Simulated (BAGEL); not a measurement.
# GaHCl (SMILES [Cl][GaH]) at NEVPT2(11,9)/6-31G(d) (density fitting with cc-pvqz-jkfit, spherical functions)

Aim: the energy change on altering one bond length of GaHCl at NEVPT2(11,9)/6-31G* (density fitting with cc-pvqz-jkfit, spherical functions), from 2 runs. 

Program for the calculation: BAGEL 1.2.2.

5 further runs of the same task are left out: 5 set aside as unsound or not needed.

**1. The molecule**

GaHCl: 3 atoms, total charge 0, spin state doublet. As SMILES, `[Cl][GaH]`. The coordinates come from a PBE0-D4/def2-TZVP relaxation.

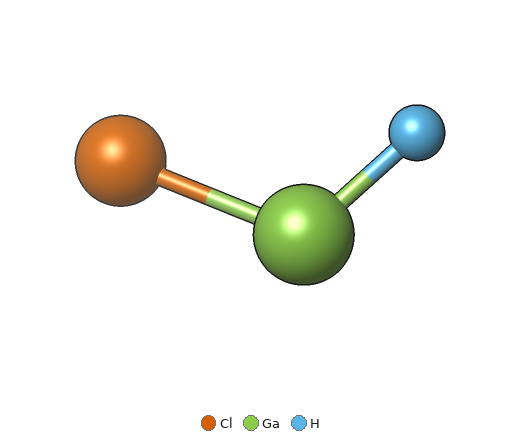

The structure, seen from a chosen angle (chlorine orange, gallium green, hydrogen blue).

**2. A single-point energy at NEVPT2(11,9)/6-31G(d) (density fitting with cc-pvqz-jkfit, spherical functions)**

Input file input.json:

```json
{ "bagel" : [

{
  "title" : "molecule",
  "basis" : "6-31gs.json",
  "df_basis" : "cc-pvqz-jkfit",
  "angstrom" : "true",
  "geometry" : [
    { "atom" : "Cl", "xyz" : [       1.530700,      -0.191300,       0.805700 ] },
    { "atom" : "Ga", "xyz" : [      -0.331100,      -0.583500,      -0.232800 ] },
    { "atom" : "H", "xyz" : [      -1.210500,       0.710000,      -0.586300 ] }
  ]
},

{ "title" : "hf", "charge" : 1 },

{ "title" : "casscf", "nstate" : 1, "nact" : 9, "nclosed" : 19, "nspin" : 1, "maxiter" : 200, "natocc" : "true" },

{ "title" : "nevpt2", "nstate" : 1, "nact" : 9, "nclosed" : 19, "nspin" : 1, "maxiter" : 200, "natocc" : "true", "ncore" : 14 }

]}
```

The basis set 6-31G* is read from a file made from the Basis Set Exchange's data (not shown).

Run with:

```
$ BAGEL_NUM_THREADS=1 BAGEL input.json > input.out
```

Log:

```text
* using 1 threads per process

  ===============================================================
  ===============================================================

  *** Geometry ***

  { "atom" : "Cl", "xyz" : [      2.892604,     -0.361505,      1.522552 ] },
  { "atom" : "Ga", "xyz" : [     -0.625688,     -1.102655,     -0.439928 ] },
  { "atom" : "H", "xyz" : [     -2.287513,      1.341706,     -1.107946 ] },

  Number of auxiliary basis functions:      417

  Since a DF basis is specified, we compute 2- and 3-index integrals:
    o Being stored without compression. Storage requirement is 0.009 GB

  Number of basis functions:       52
  Number of electrons      :       49

    * METHOD: MOLECULE                             0.24

  *** RHF ***

  === Nuclear Repulsion ===
   141.6931163696

      * DIIS with orbital gradients will be used.

  === RHF iteration (6-31gs.json) ===
      0      -2382.64737670          0.01506093           0.04
      1      -2382.71893396          0.00939817           0.04
      2      -2382.74031339          0.00132984           0.04
      3      -2382.74117379          0.00051708           0.04
      4      -2382.74130140          0.00013186           0.04
      5      -2382.74131595          0.00004786           0.04
      6      -2382.74131815          0.00002150           0.04
      7      -2382.74131872          0.00000463           0.04
      8      -2382.74131874          0.00000143           0.04
      9      -2382.74131874          0.00000057           0.04
     10      -2382.74131874          0.00000012           0.04
     11      -2382.74131874          0.00000005           0.04
     12      -2382.74131874          0.00000002           0.04
     13      -2382.74131874          0.00000001           0.04
    * SCF iteration converged.

    * Permanent dipole moment:
           (    1.644493,     0.789159,     0.958312) a.u.

    * METHOD: HF                                   0.70

  ---------------------------
      CASSCF calculation
  ---------------------------

    * nstate   :      1
    * nclosed  :     19
    * nact     :      9
    * nvirt    :     24
  === CASSCF iteration (6-31gs.json) ===

    * Using the second-order algorithm

      0  0     -2383.04690280     9.44e-03      0.18

      1  0     -2383.06532864     1.34e-03      0.35

      2  0     -2383.07603816     8.90e-04      0.36

      3  0     -2383.08583016     8.62e-04      0.38

      4  0     -2383.09075631     5.97e-04      0.38

[... 45 lines of this table left out ...]

     28  0     -2383.09563612     1.43e-08      0.34

     29  0     -2383.09563612     9.54e-09      0.34

    * Second-order optimization converged. *

     guess   0:   closed 11111....            open .....1...

  === FCI iteration ===

      0  0     -2383.04890052     2.70e-03      0.01
      1  0     -2383.09352195     6.73e-04      0.01
      2  0     -2383.09550483     1.72e-04      0.01
      3  0     -2383.09562496     4.47e-05      0.01
      4  0     -2383.09563467     1.51e-05      0.01
      5  0     -2383.09563594     5.85e-06      0.01
      6  0     -2383.09563610     1.82e-06      0.01
      7  0     -2383.09563612     6.38e-07      0.01
      8  0     -2383.09563612     1.59e-07      0.01
      9  0     -2383.09563612     4.31e-08      0.01
     10  0     -2383.09563612     1.43e-08      0.01
     11  0     -2383.09563612     4.86e-09      0.01
     12  0     -2383.09563612     1.42e-09      0.01
     13  0     -2383.09563612     4.31e-10      0.01
     14  0     -2383.09563612     1.20e-10      0.01
     15  0 *   -2383.09563612     3.59e-11      0.01

     * ci vector, state   0, <S^2> = 0.7500
       22222a...    -0.9842249326
       2222.a2..    -0.0709631484

    * METHOD: CASSCF                              10.92

    * freezing 14 orbitals

  === DF-NEVPT2 calculation ===

    * 3-index integral transformation done
    * assembly done

      NEVPT2 correlation energy:   -0.2943961338      0.10

          (+0)     -0.1689154665
          (+0)'    -0.0034163069
          (+1)     -0.0037600059
          (+1)'    -0.0002811570
          (+2)     -0.0001288459
          (-1)     -0.0049436909
          (-1)'    -0.0388136425
          (-2)     -0.0741370182

      NEVPT2 total energy:       -2383.3900322539

    * METHOD: NEVPT2                              43.51

  ===============================================================
```

Run time: 56 s. Hardware: 1 thread of Intel Xeon Platinum 8259CL at 2.50GHz (Skylake/Cascade Lake), shared host; peak memory 1.4 GiB.

**3. The distorted shape at the same level**

Input file nevpt2.json:

```json
{ "bagel": [

{
  "title": "molecule",
  "basis": "6-31gs.json",
  "df_basis": "cc-pvqz-jkfit",
  "angstrom": "true",
  "geometry": [
    { "atom": "Cl", "xyz": [    2.089228,   -0.073642,    1.117243 ] },
    { "atom": "Ga", "xyz": [   -0.331100,   -0.583500,   -0.232800 ] },
    { "atom": "H", "xyz": [   -1.210500,    0.710000,   -0.586300 ] }
  ]
},
{ "title": "hf", "charge": 1 },
{ "title": "casscf", "nstate": 1, "nact": 9, "nclosed": 19, "nspin": 1, "maxiter": 200, "natocc": "true" },
{ "title": "nevpt2", "nstate": 1, "nact": 9, "nclosed": 19, "nspin": 1, "maxiter": 200, "natocc": "true", "ncore": 14 }

]}
```

The basis set 6-31G* is read from a file made from the Basis Set Exchange's data (not shown).

Run with:

```
$ BAGEL_NUM_THREADS=1 BAGEL nevpt2.json > nevpt2.out
```

Log:

```text
* using 1 threads per process

  ===============================================================
  ===============================================================

  *** Geometry ***

  { "atom" : "Cl", "xyz" : [      3.948069,     -0.139163,      2.111283 ] },
  { "atom" : "Ga", "xyz" : [     -0.625688,     -1.102655,     -0.439928 ] },
  { "atom" : "H", "xyz" : [     -2.287513,      1.341706,     -1.107946 ] },

  Number of auxiliary basis functions:      417

  Since a DF basis is specified, we compute 2- and 3-index integrals:
    o Being stored without compression. Storage requirement is 0.009 GB

  Number of basis functions:       52
  Number of electrons      :       49

    * METHOD: MOLECULE                             0.24

  *** RHF ***

  === Nuclear Repulsion ===
   111.5663018467

      * DIIS with orbital gradients will be used.

  === RHF iteration (6-31gs.json) ===
      0      -2382.49440841          0.01625762           0.05
      1      -2382.50565012          0.01990252           0.04
      2      -2382.65115588          0.00243111           0.04
      3      -2382.65631284          0.00112524           0.04
      4      -2382.65761753          0.00053671           0.04
      5      -2382.65798793          0.00026789           0.04
      6      -2382.65811350          0.00012756           0.04
      7      -2382.65815922          0.00006914           0.04
      8      -2382.65817677          0.00003554           0.04
      9      -2382.65818067          0.00001707           0.04
[... 6 lines of this table left out ...]
     16      -2382.65818147          0.00000006           0.04
     17      -2382.65818147          0.00000004           0.04
     18      -2382.65818147          0.00000002           0.04
     19      -2382.65818147          0.00000001           0.04
    * SCF iteration converged.

    * Permanent dipole moment:
           (    2.377947,     0.806953,     1.354760) a.u.

    * METHOD: HF                                   0.95

  ---------------------------
      CASSCF calculation
  ---------------------------

    * nstate   :      1
    * nclosed  :     19
    * nact     :      9
    * nvirt    :     24
  === CASSCF iteration (6-31gs.json) ===

    * Using the second-order algorithm

      0  0     -2383.00864359     9.88e-03      0.23

      1  0     -2383.03491074     1.34e-03      0.45

      2  0     -2383.04589186     6.22e-04      0.42

      3  0     -2383.04768194     3.35e-04      0.37

      4  0     -2383.04851595     2.63e-04      0.36

[... 103 lines of this table left out ...]

     57  0     -2383.05025585     1.05e-08      0.37

     58  0     -2383.05025585     8.24e-09      0.37

    * Second-order optimization converged. *

     guess   0:   closed 11111....            open .....1...

  === FCI iteration ===

      0  0     -2383.00144509     2.41e-03      0.01
      1  0     -2383.04600827     8.02e-04      0.01
      2  0     -2383.04969074     2.94e-04      0.01
      3  0     -2383.05018295     9.80e-05      0.01
      4  0     -2383.05024309     3.78e-05      0.01
      5  0     -2383.05025323     1.70e-05      0.01
      6  0     -2383.05025521     8.34e-06      0.01
      7  0     -2383.05025575     4.14e-06      0.01
      8  0     -2383.05025583     1.61e-06      0.01
      9  0     -2383.05025584     5.63e-07      0.01
[... 5 lines of this table left out ...]
     15  0     -2383.05025585     2.19e-09      0.01
     16  0     -2383.05025585     6.92e-10      0.01
     17  0     -2383.05025585     2.22e-10      0.01
     18  0 *   -2383.05025585     7.30e-11      0.01

     * ci vector, state   0, <S^2> = 0.7500
       22222a...     0.9778534130
       2222.a2..     0.0681435340
       2222.2a..    -0.0601856622
       222a2ba..     0.0543745233

    * METHOD: CASSCF                              22.83

    * freezing 14 orbitals

  === DF-NEVPT2 calculation ===

    * 3-index integral transformation done
    * assembly done

      NEVPT2 correlation energy:   -0.2940515205      0.11

          (+0)     -0.1703713269
          (+0)'    -0.0030047324
          (+1)     -0.0025889229
          (+1)'    -0.0003447078
          (+2)     -0.0001170701
          (-1)     -0.0039032809
          (-1)'    -0.0405361593
          (-2)     -0.0731853201

      NEVPT2 total energy:       -2383.3443073679

    * METHOD: NEVPT2                              42.45

  ===============================================================
```

It took 67 s on 1 thread of Intel Xeon Platinum 8259CL at 2.50GHz (Skylake/Cascade Lake), shared host; peak memory 1.4 GiB.

**4. Results**

At NEVPT2(11,9)/6-31G* (density fitting with cc-pvqz-jkfit, spherical functions), 14 core orbitals frozen:

```
                                                           quantity           value
                                          first shape: total energy  -2383.39003 Eh
                                      distorted shape: total energy  -2383.34431 Eh
energy change with the Cl1–Ga2 bond stretched from 2.168 to 2.818 Å        1.244 eV
```

**Reading.** With the Cl1–Ga2 bond stretched from 2.168 to 2.818 Å the energy rises by 1.24 eV (120 kJ/mol). The first shape isn't relaxed at this level, so the change isn't measured from a minimum.
